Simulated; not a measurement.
## Molecular dynamics, with input and output: BH₂O₂F₃ (part 3 of 4)

BH₂O₂F₃; RKS PBE0-D4/def2-SVP.

Geometry of the input (Å):
```
B  -0.7326  -0.1798  -0.4028
F  0.3015  -0.1560  -1.6804
F  -0.9200  -1.4271  -0.0153
F  -1.7675  0.5844  -0.7263
H  0.8106  0.3722  -0.8508
O  0.3416  0.6157  0.3267
O  1.0526  -0.1690  1.2758
H  0.9137  0.3596  2.0729
```

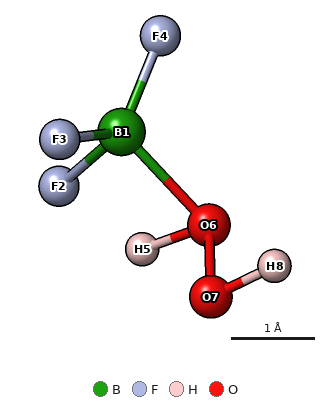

**Figure 1.** The geometry at step 44 of the log (ball-and-stick view, seen at a tilt; atoms are numbered from 1 in the order of the input).

Trajectory as extended XYZ, continued
```
8
Properties=species:S:1:pos:R:3:forces:R:3 step=29 time_fs=14.5 energy=-12931.94625 temperature=120.4
B    -0.6937   -0.1597   -0.4380   -0.3340  -0.5583   0.2121
F     0.2249   -0.1807   -1.6950    0.6117   0.3767   0.0923
F    -0.8760   -1.4058   -0.0412   -0.0463  -0.3698   0.2974
F    -1.7502    0.5789   -0.7099   -0.4655   0.5456  -0.0445
H     0.8294    0.3314   -0.8731    0.0015   0.0770   0.2899
O     0.3814    0.6085    0.3265    0.2292  -0.0921  -1.0541
O     1.0208   -0.1581    1.3282   -0.1878   0.2140   0.0119
H     0.6407    0.2944    2.0966    0.1911  -0.1932   0.1950
8
Properties=species:S:1:pos:R:3:forces:R:3 step=30 time_fs=15.0 energy=-12931.94442 temperature=118.1
B    -0.6941   -0.1592   -0.4389   -0.2968  -0.6090   0.1814
F     0.2232   -0.1809   -1.6952    0.6029   0.3641   0.0973
F    -0.8745   -1.4060   -0.0415   -0.0550  -0.3463   0.3005
F    -1.7498    0.5792   -0.7093   -0.5043   0.5664  -0.0409
H     0.8305    0.3272   -0.8679    0.0052   0.1059   0.3093
O     0.3831    0.6083    0.3255    0.2542  -0.1131  -1.0888
O     1.0198   -0.1579    1.3299   -0.1790   0.2006  -0.0684
H     0.6299    0.2937    2.0914    0.1728  -0.1686   0.3096
8
Properties=species:S:1:pos:R:3:forces:R:3 step=31 time_fs=15.5 energy=-12931.94326 temperature=116.7
B    -0.6946   -0.1588   -0.4398   -0.2607  -0.6540   0.1392
F     0.2215   -0.1809   -1.6955    0.5895   0.3503   0.1049
F    -0.8730   -1.4063   -0.0418   -0.0645  -0.3249   0.3052
F    -1.7495    0.5796   -0.7088   -0.5395   0.5834  -0.0349
H     0.8316    0.3232   -0.8619    0.0100   0.1355   0.3311
O     0.3848    0.6081    0.3243    0.2813  -0.1341  -1.1127
O     1.0188   -0.1576    1.3316   -0.1708   0.1908  -0.1389
H     0.6196    0.2926    2.0868    0.1548  -0.1470   0.4060
8
Properties=species:S:1:pos:R:3:forces:R:3 step=32 time_fs=16.0 energy=-12931.94323 temperature=116.8
B    -0.6952   -0.1586   -0.4406   -0.2261  -0.6927   0.0848
F     0.2200   -0.1810   -1.6957    0.5708   0.3354   0.1151
F    -0.8715   -1.4067   -0.0421   -0.0750  -0.3060   0.3117
F    -1.7492    0.5801   -0.7082   -0.5706   0.5963  -0.0265
H     0.8327    0.3195   -0.8551    0.0161   0.1657   0.3560
O     0.3866    0.6078    0.3230    0.3103  -0.1548  -1.1251
O     1.0177   -0.1573    1.3332   -0.1679   0.1896  -0.1908
H     0.6096    0.2912    2.0833    0.1423  -0.1335   0.4748
8
Properties=species:S:1:pos:R:3:forces:R:3 step=33 time_fs=16.5 energy=-12931.94475 temperature=118.8
B    -0.6958   -0.1585   -0.4414   -0.1933  -0.7248   0.0172
F     0.2185   -0.1810   -1.6959    0.5464   0.3191   0.1277
F    -0.8700   -1.4070   -0.0423   -0.0863  -0.2897   0.3202
F    -1.7490    0.5807   -0.7077   -0.5970   0.6048  -0.0154
H     0.8339    0.3163   -0.8475    0.0240   0.1964   0.3844
O     0.3884    0.6076    0.3214    0.3410  -0.1748  -1.1253
O     1.0166   -0.1570    1.3348   -0.1741   0.2002  -0.2182
H     0.6000    0.2895    2.0808    0.1393  -0.1313   0.5094
8
Properties=species:S:1:pos:R:3:forces:R:3 step=34 time_fs=17.0 energy=-12931.94816 temperature=123.3
B    -0.6965   -0.1586   -0.4422   -0.1626  -0.7500  -0.0643
F     0.2171   -0.1810   -1.6961    0.5154   0.3015   0.1428
F    -0.8685   -1.4074   -0.0425   -0.0985  -0.2762   0.3307
F    -1.7489    0.5813   -0.7071   -0.6184   0.6087  -0.0016
H     0.8352    0.3135   -0.8390    0.0342   0.2277   0.4166
O     0.3903    0.6073    0.3197    0.3728  -0.1939  -1.1126
O     1.0155   -0.1567    1.3364   -0.1910   0.2238  -0.2190
H     0.5907    0.2874    2.0796    0.1480  -0.1416   0.5074
8
Properties=species:S:1:pos:R:3:forces:R:3 step=35 time_fs=17.5 energy=-12931.95369 temperature=130.5
B    -0.6972   -0.1589   -0.4430   -0.1341  -0.7684  -0.1606
F     0.2157   -0.1809   -1.6963    0.4771   0.2823   0.1601
F    -0.8671   -1.4079   -0.0426   -0.1114  -0.2654   0.3433
F    -1.7489    0.5820   -0.7066   -0.6345   0.6079   0.0151
H     0.8365    0.3113   -0.8294    0.0473   0.2595   0.4532
O     0.3922    0.6069    0.3179    0.4053  -0.2116  -1.0863
O     1.0144   -0.1563    1.3380   -0.2179   0.2585  -0.1955
H     0.5817    0.2850    2.0796    0.1682  -0.1626   0.4707
8
Properties=species:S:1:pos:R:3:forces:R:3 step=36 time_fs=18.0 energy=-12931.96146 temperature=140.5
B    -0.6979   -0.1593   -0.4439   -0.1078  -0.7801  -0.2724
F     0.2144   -0.1808   -1.6964    0.4309   0.2614   0.1794
F    -0.8656   -1.4084   -0.0427   -0.1250  -0.2574   0.3580
F    -1.7489    0.5828   -0.7061   -0.6451   0.6023   0.0349
H     0.8379    0.3097   -0.8188    0.0641   0.2914   0.4941
O     0.3942    0.6066    0.3158    0.4378  -0.2274  -1.0457
O     1.0132   -0.1559    1.3395   -0.2519   0.3004  -0.1536
H     0.5732    0.2822    2.0807    0.1970  -0.1906   0.4053
8
Properties=species:S:1:pos:R:3:forces:R:3 step=37 time_fs=18.5 energy=-12931.97155 temperature=153.6
B    -0.6986   -0.1599   -0.4448   -0.0836  -0.7855  -0.4005
F     0.2131   -0.1806   -1.6966    0.3758   0.2386   0.2005
F    -0.8642   -1.4089   -0.0428   -0.1393  -0.2519   0.3750
F    -1.7491    0.5837   -0.7055   -0.6502   0.5919   0.0576
H     0.8395    0.3088   -0.8069    0.0857   0.3233   0.5390
O     0.3963    0.6062    0.3137    0.4694  -0.2406  -0.9897
O     1.0120   -0.1554    1.3410   -0.2878   0.3442  -0.1017
H     0.5651    0.2790    2.0828    0.2301  -0.2201   0.3198
8
Properties=species:S:1:pos:R:3:forces:R:3 step=38 time_fs=19.0 energy=-12931.98410 temperature=169.9
B    -0.6994   -0.1607   -0.4458   -0.0613  -0.7849  -0.5456
F     0.2119   -0.1805   -1.6967    0.3109   0.2137   0.2230
F    -0.8628   -1.4094   -0.0428   -0.1540  -0.2487   0.3943
F    -1.7493    0.5846   -0.7050   -0.6498   0.5769   0.0834
H     0.8413    0.3086   -0.7938    0.1133   0.3547   0.5871
O     0.3984    0.6058    0.3113    0.4989  -0.2502  -0.9170
O     1.0108   -0.1549    1.3425   -0.3197   0.3840  -0.0494
H     0.5575    0.2752    2.0857    0.2618  -0.2454   0.2244
8
Properties=species:S:1:pos:R:3:forces:R:3 step=39 time_fs=19.5 energy=-12931.99932 temperature=189.6
B    -0.7002   -0.1616   -0.4469   -0.0403  -0.7790  -0.7082
F     0.2108   -0.1803   -1.6967    0.2356   0.1864   0.2466
F    -0.8614   -1.4100   -0.0428   -0.1691  -0.2475   0.4156
F    -1.7496    0.5856   -0.7044   -0.6438   0.5574   0.1121
H     0.8434    0.3093   -0.7793    0.1483   0.3846   0.6364
O     0.4007    0.6053    0.3088    0.5246  -0.2551  -0.8257
O     1.0095   -0.1544    1.3439   -0.3417   0.4141  -0.0061
H     0.5506    0.2708    2.0891    0.2864  -0.2610   0.1291
8
Properties=species:S:1:pos:R:3:forces:R:3 step=40 time_fs=20.0 energy=-12932.01748 temperature=213.2
B    -0.7010   -0.1628   -0.4482   -0.0197  -0.7682  -0.8883
F     0.2096   -0.1800   -1.6968    0.1493   0.1566   0.2710
F    -0.8600   -1.4106   -0.0427   -0.1845  -0.2478   0.4391
F    -1.7500    0.5867   -0.7038   -0.6327   0.5337   0.1438
H     0.8458    0.3109   -0.7632    0.1927   0.4120   0.6837
O     0.4029    0.6048    0.3062    0.5443  -0.2538  -0.7127
O     1.0081   -0.1537    1.3454   -0.3482   0.4303   0.0205
H     0.5444    0.2658    2.0928    0.2989  -0.2627   0.0429
8
Properties=species:S:1:pos:R:3:forces:R:3 step=41 time_fs=20.5 energy=-12932.03885 temperature=240.9
B    -0.7018   -0.1641   -0.4497    0.0014  -0.7532  -1.0855
F     0.2085   -0.1798   -1.6968    0.0516   0.1241   0.2958
F    -0.8587   -1.4112   -0.0425   -0.2001  -0.2492   0.4643
F    -1.7504    0.5879   -0.7032   -0.6166   0.5060   0.1782
H     0.8487    0.3135   -0.7455    0.2488   0.4348   0.7238
O     0.4053    0.6043    0.3035    0.5547  -0.2444  -0.5737
O     1.0067   -0.1530    1.3469   -0.3354   0.4298   0.0248
H     0.5389    0.2602    2.0966    0.2955  -0.2479  -0.0276
8
Properties=species:S:1:pos:R:3:forces:R:3 step=42 time_fs=21.0 energy=-12932.06356 temperature=272.8
B    -0.7026   -0.1655   -0.4514    0.0247  -0.7342  -1.2987
F     0.2074   -0.1795   -1.6968   -0.0573   0.0889   0.3207
F    -0.8574   -1.4119   -0.0423   -0.2157  -0.2512   0.4910
F    -1.7509    0.5891   -0.7026   -0.5958   0.4747   0.2150
H     0.8522    0.3172   -0.7261    0.3198   0.4505   0.7484
O     0.4078    0.6037    0.3007    0.5512  -0.2245  -0.4024
O     1.0053   -0.1523    1.3484   -0.3010   0.4116   0.0039
H     0.5341    0.2540    2.1004    0.2743  -0.2158  -0.0779
8
Properties=species:S:1:pos:R:3:forces:R:3 step=43 time_fs=21.5 energy=-12932.09143 temperature=308.8
B    -0.7034   -0.1672   -0.4534    0.0517  -0.7114  -1.5256
F     0.2063   -0.1793   -1.6967   -0.1765   0.0513   0.3455
F    -0.8561   -1.4126   -0.0420   -0.2312  -0.2531   0.5188
F    -1.7516    0.5904   -0.7019   -0.5708   0.4400   0.2536
H     0.8564    0.3219   -0.7049    0.4093   0.4552   0.7459
O     0.4103    0.6031    0.2979    0.5275  -0.1914  -0.1902
O     1.0038   -0.1514    1.3499   -0.2451   0.3767  -0.0420
H     0.5299    0.2473    2.1040    0.2350  -0.1674  -0.1060
8
Properties=species:S:1:pos:R:3:forces:R:3 step=44 time_fs=22.0 energy=-12932.12182 temperature=348.0
B    -0.7041   -0.1689   -0.4557    0.0848  -0.6846  -1.7625
F     0.2052   -0.1790   -1.6966   -0.3039   0.0119   0.3703
F    -0.8548   -1.4133   -0.0417   -0.2465  -0.2543   0.5467
F    -1.7522    0.5917   -0.7013   -0.5418   0.4023   0.2935
H     0.8616    0.3278   -0.6819    0.5221   0.4443   0.7009
O     0.4129    0.6025    0.2950    0.4757  -0.1418   0.0739
O     1.0022   -0.1505    1.3513   -0.1696   0.3277  -0.1099
H     0.5264    0.2401    2.1073    0.1793  -0.1054  -0.1130
8
Properties=species:S:1:pos:R:3:forces:R:3 step=45 time_fs=22.5 energy=-12932.15346 temperature=388.7
B    -0.7049   -0.1709   -0.4585    0.1260  -0.6532  -2.0036
F     0.2040   -0.1787   -1.6964   -0.4366  -0.0285   0.3950
F    -0.8535   -1.4141   -0.0413   -0.2616  -0.2541   0.5738
F    -1.7530    0.5931   -0.7005   -0.5092   0.3616   0.3338
H     0.8681    0.3346   -0.6572    0.6636   0.4123   0.5947
O     0.4156    0.6018    0.2921    0.3857  -0.0728   0.4018
O     1.0007   -0.1496    1.3528   -0.0788   0.2685  -0.1935
H     0.5232    0.2327    2.1103    0.1109  -0.0339  -0.1021
8
Properties=species:S:1:pos:R:3:forces:R:3 step=46 time_fs=23.0 energy=-12932.18452 temperature=428.7
B    -0.7056   -0.1730   -0.4617    0.1779  -0.6161  -2.2415
F     0.2027   -0.1784   -1.6962   -0.5701  -0.0686   0.4196
F    -0.8523   -1.4149   -0.0408   -0.2763  -0.2517   0.5987
F    -1.7538    0.5945   -0.6998   -0.4732   0.3182   0.3733
H     0.8762    0.3425   -0.6310    0.8388   0.3543   0.4089
O     0.4184    0.6011    0.2893    0.2470   0.0175   0.8038
O     0.9991   -0.1486    1.3542    0.0209   0.2044  -0.2838
H     0.5203    0.2253    2.1131    0.0350   0.0420  -0.0789
8
Properties=species:S:1:pos:R:3:forces:R:3 step=47 time_fs=23.5 energy=-12932.21294 temperature=465.3
B    -0.7063   -0.1752   -0.4654    0.2426  -0.5723  -2.4667
F     0.2014   -0.1782   -1.6960   -0.6994  -0.1072   0.4433
F    -0.8512   -1.4157   -0.0403   -0.2905  -0.2463   0.6197
F    -1.7547    0.5960   -0.6990   -0.4337   0.2720   0.4108
H     0.8863    0.3512   -0.6039    1.0496   0.2684   0.1321
O     0.4212    0.6005    0.2866    0.0518   0.1280   1.2811
O     0.9975   -0.1476    1.3556    0.1213   0.1411  -0.3695
H     0.5175    0.2179    2.1157   -0.0418   0.1163  -0.0508
8
Properties=species:S:1:pos:R:3:forces:R:3 step=48 time_fs=24.0 energy=-12932.23736 temperature=496.8
B    -0.7070   -0.1776   -0.4696    0.3214  -0.5204  -2.6684
F     0.2000   -0.1779   -1.6956   -0.8187  -0.1430   0.4647
F    -0.8500   -1.4166   -0.0396   -0.3041  -0.2372   0.6351
F    -1.7556    0.5975   -0.6981   -0.3907   0.2229   0.4446
H     0.8989    0.3606   -0.5765    1.2893   0.1585  -0.2282
O     0.4240    0.5998    0.2841   -0.1984   0.2518   1.8159
O     0.9960   -0.1466    1.3570    0.2136   0.0843  -0.4381
H     0.5146    0.2108    2.1182   -0.1124   0.1830  -0.0257
8
Properties=species:S:1:pos:R:3:forces:R:3 step=49 time_fs=24.5 energy=-12932.25857 temperature=524.5
B    -0.7075   -0.1800   -0.4745    0.4144  -0.4602  -2.8360
F     0.1985   -0.1777   -1.6953   -0.9230  -0.1753   0.4807
F    -0.8489   -1.4175   -0.0389   -0.3170  -0.2234   0.6430
F    -1.7566    0.5991   -0.6972   -0.3439   0.1709   0.4736
H     0.9145    0.3704   -0.5496    1.5344   0.0384  -0.6331
O     0.4267    0.5992    0.2818   -0.4837   0.3741   2.3599
O     0.9944   -0.1456    1.3582    0.2889   0.0384  -0.4770
H     0.5114    0.2041    2.1206   -0.1701   0.2370  -0.0111
8
Properties=species:S:1:pos:R:3:forces:R:3 step=50 time_fs=25.0 energy=-12932.28053 temperature=553.4
B    -0.7080   -0.1826   -0.4799    0.5195  -0.3921  -2.9604
F     0.1969   -0.1775   -1.6948   -1.0087  -0.2044   0.4869
F    -0.8479   -1.4184   -0.0381   -0.3290  -0.2040   0.6417
F    -1.7576    0.6006   -0.6962   -0.2930   0.1158   0.4965
H     0.9339    0.3802   -0.5242    1.7381  -0.0679  -1.0073
O     0.4294    0.5986    0.2800   -0.7574   0.4720   2.8313
O     0.9929   -0.1445    1.3594    0.3400   0.0062  -0.4760
H     0.5078    0.1980    2.1230   -0.2094   0.2744  -0.0126
8
Properties=species:S:1:pos:R:3:forces:R:3 step=51 time_fs=25.5 energy=-12932.30958 temperature=591.3
B    -0.7084   -0.1853   -0.4861    0.6321  -0.3183  -3.0355
F     0.1952   -0.1773   -1.6943   -1.0742  -0.2310   0.4786
F    -0.8469   -1.4193   -0.0372   -0.3400  -0.1782   0.6300
F    -1.7587    0.6022   -0.6952   -0.2378   0.0576   0.5125
H     0.9574    0.3899   -0.5013    1.8325  -0.1320  -1.2544
O     0.4320    0.5982    0.2785   -0.9478   0.5207   3.1307
O     0.9915   -0.1435    1.3606    0.3625  -0.0121  -0.4289
H     0.5037    0.1926    2.1254   -0.2273   0.2933  -0.0331
8
Properties=species:S:1:pos:R:3:forces:R:3 step=52 time_fs=26.0 energy=-12932.35076 temperature=644.3
B    -0.7086   -0.1880   -0.4929    0.7455  -0.2423  -3.0593
F     0.1933   -0.1771   -1.6938   -1.1205  -0.2563   0.4520
F    -0.8459   -1.4203   -0.0363   -0.3494  -0.1452   0.6075
F    -1.7598    0.6038   -0.6941   -0.1780  -0.0034   0.5213
H     0.9853    0.3992   -0.4813    1.7482  -0.1325  -1.2937
O     0.4344    0.5978    0.2775   -0.9780   0.5042   3.1794
O     0.9901   -0.1424    1.3616    0.3557  -0.0186  -0.3355
H     0.4991    0.1879    2.1277   -0.2236   0.2941  -0.0718
8
Properties=species:S:1:pos:R:3:forces:R:3 step=53 time_fs=26.5 energy=-12932.40326 temperature=711.2
B    -0.7086   -0.1908   -0.5004    0.8516  -0.1682  -3.0334
F     0.1913   -0.1770   -1.6932   -1.1506  -0.2817   0.4052
F    -0.8450   -1.4213   -0.0353   -0.3570  -0.1043   0.5740
F    -1.7609    0.6054   -0.6929   -0.1135  -0.0670   0.5231
H     1.0174    0.4083   -0.4645    1.4474  -0.0667  -1.1020
O     0.4367    0.5974    0.2770   -0.7997   0.4256   2.9598
O     0.9888   -0.1414    1.3626    0.3227  -0.0171  -0.2018
H     0.4939    0.1839    2.1298   -0.2010   0.2794  -0.1248
8
Properties=species:S:1:pos:R:3:forces:R:3 step=54 time_fs=27.0 energy=-12932.45928 temperature=782.2
B    -0.7085   -0.1936   -0.5086    0.9418  -0.1004  -2.9622
F     0.1891   -0.1769   -1.6925   -1.1680  -0.3080   0.3380
F    -0.8441   -1.4223   -0.0341   -0.3623  -0.0545   0.5300
F    -1.7621    0.6069   -0.6916   -0.0440  -0.1329   0.5185
H     1.0529    0.4172   -0.4502    0.9463   0.0477  -0.7272
O     0.4389    0.5972    0.2770   -0.4192   0.3073   2.5279
O     0.9876   -0.1404    1.3636    0.2701  -0.0123  -0.0395
H     0.4882    0.1805    2.1316   -0.1646   0.2532  -0.1854
8
Properties=species:S:1:pos:R:3:forces:R:3 step=55 time_fs=27.5 energy=-12932.50787 temperature=843.8
B    -0.7081   -0.1965   -0.5174    1.0080  -0.0425  -2.8509
F     0.1868   -0.1768   -1.6918   -1.1755  -0.3354   0.2516
F    -0.8433   -1.4233   -0.0330   -0.3648   0.0044   0.4764
F    -1.7632    0.6085   -0.6903    0.0305  -0.2008   0.5081
H     1.0907    0.4262   -0.4377    0.3112   0.1809  -0.2620
O     0.4410    0.5969    0.2773    0.1055   0.1814   1.9858
O     0.9863   -0.1393    1.3646    0.2061  -0.0086   0.1369
H     0.4822    0.1777    2.1330   -0.1209   0.2205  -0.2459
8
Properties=species:S:1:pos:R:3:forces:R:3 step=56 time_fs=28.0 energy=-12932.54108 temperature=885.9
B    -0.7076   -0.1993   -0.5269    1.0432   0.0029  -2.7042
F     0.1843   -0.1768   -1.6910   -1.1752  -0.3634   0.1480
F    -0.8425   -1.4243   -0.0317   -0.3639   0.0728   0.4140
F    -1.7643    0.6100   -0.6890    0.1100  -0.2705   0.4929
H     1.1292    0.4356   -0.4259   -0.3681   0.3058   0.1990
O     0.4431    0.5968    0.2780    0.6912   0.0758   1.4359
O     0.9851   -0.1383    1.3656    0.1396  -0.0097   0.3125
H     0.4759    0.1755    2.1338   -0.0767   0.1861  -0.2981
8
Properties=species:S:1:pos:R:3:forces:R:3 step=57 time_fs=28.5 energy=-12932.55759 temperature=906.8
B    -0.7067   -0.2022   -0.5369    1.0424   0.0347  -2.5253
F     0.1817   -0.1769   -1.6903   -1.1677  -0.3914   0.0291
F    -0.8417   -1.4253   -0.0305   -0.3594   0.1507   0.3436
F    -1.7655    0.6115   -0.6875    0.1945  -0.3416   0.4733
H     1.1668    0.4457   -0.4136   -1.0094   0.4054   0.5888
O     0.4454    0.5966    0.2788    1.2591   0.0062   0.9506
O     0.9840   -0.1372    1.3666    0.0786  -0.0183   0.4749
H     0.4694    0.1737    2.1339   -0.0381   0.1542  -0.3349
8
Properties=species:S:1:pos:R:3:forces:R:3 step=58 time_fs=29.0 energy=-12932.56224 temperature=912.6
B    -0.7057   -0.2050   -0.5476    1.0021   0.0528  -2.3157
F     0.1790   -0.1770   -1.6895   -1.1516  -0.4184  -0.1041
F    -0.8411   -1.4263   -0.0291   -0.3509   0.2376   0.2656
F    -1.7665    0.6130   -0.6861    0.2839  -0.4140   0.4497
H     1.2020    0.4569   -0.3998   -1.5560   0.4733   0.8741
O     0.4478    0.5964    0.2798    1.7530  -0.0232   0.5666
O     0.9828   -0.1362    1.3677    0.0293  -0.0359   0.6150
H     0.4628    0.1723    2.1331   -0.0099   0.1278  -0.3512
```

Time and hardware: the run behind this (8 atoms in its input) took 3.1 min of wall time on 4 threads of Intel Xeon at 2.5 GHz. Launch command: `dft run in.yaml --threads 4 --pin off --events-out ev --progress --plain --max-ram 9574MiB`. The host was shared, and the program was a development build.
